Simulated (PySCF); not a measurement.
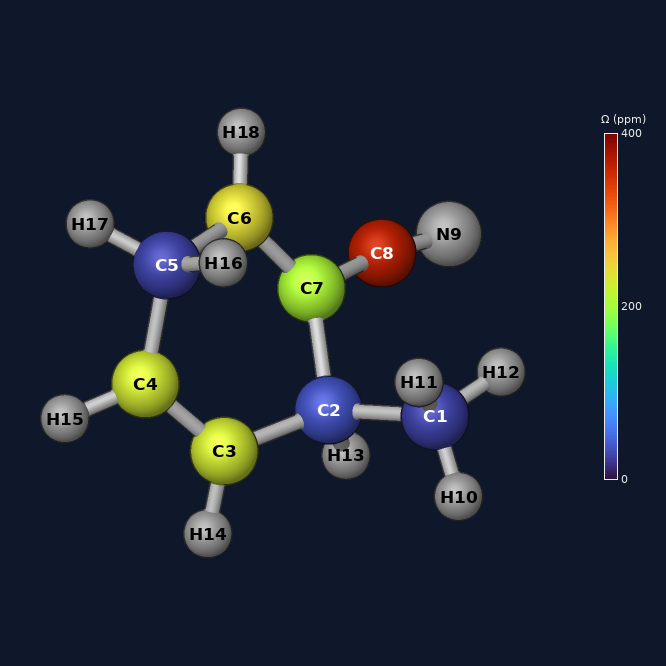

The C atoms are coloured by the span of their shielding tensor. Geometry: a frame of a GFN2-xTB molecular-dynamics simulation, not a minimum. Properties computed with GIAO PBE0/pcSseg-1 NMR shielding, non-relativistic, gas phase (PySCF 2.14.0). Principal shieldings σ11 ≤ σ22 ≤ σ33, span Ω = σ33 − σ11, skew κ = 3(σiso − σ22)/Ω.

Question. Which C atom has the most anisotropic shielding?

Answer. C8, with a span of 364 ppm.

Give the shielding tensors of the C atoms.

```
atom    σ11    σ22    σ33   σiso      Ω      κ
  C1  158.8  168.0  187.3  171.4   28.5   0.35
  C2  116.7  146.8  152.7  138.7   35.9  −0.67
  C3  −63.2   52.6  165.4   51.6  228.6  −0.01
  C4  −69.7   61.3  158.9   50.2  228.6  −0.15
  C5  146.4  156.2  175.7  159.4   29.2   0.33
  C6  −88.5   43.1  151.5   35.4  240.0  −0.10
  C7  −60.7   75.1  146.9   53.8  207.6  −0.31
  C8  −70.7  −53.8  293.5   56.3  364.2   0.91
```

Shieldings and span in ppm.

Run time: the PBE0/pcSseg-1 NMR shielding run behind this (18 atoms in its input) took 26 s of wall time on one thread of Arm Neoverse V2, with a peak memory of 1 GiB. The host was shared, so the time is rough.
